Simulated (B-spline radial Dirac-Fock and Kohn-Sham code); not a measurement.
The radium atom, P1 (6s) edge at 39.0 eV (a computed orbital energy). The calculation used the first Born approximation on oscillator strengths in a Dirac–Hartree–Slater potential with a Latter tail, continuum alone (no white lines or fine structure) (a B-spline radial atomic code).

What should this plot look like? Energy-differential cross section of an inner-shell edge in electron energy loss, for the beam voltage and collection angle in the key.

The spectrum shows a saw-tooth edge that is largest at threshold: 2100 b/eV just above threshold, 2100 b/eV at most and 2.0 b/eV 300 eV higher, for 300 kV, 20 mrad. Integrated over the first 100 eV that is 30800 b.

Here it is:

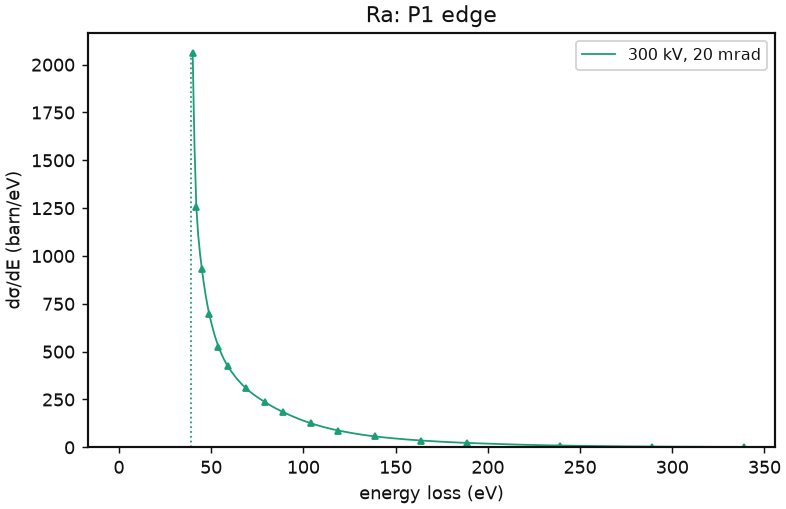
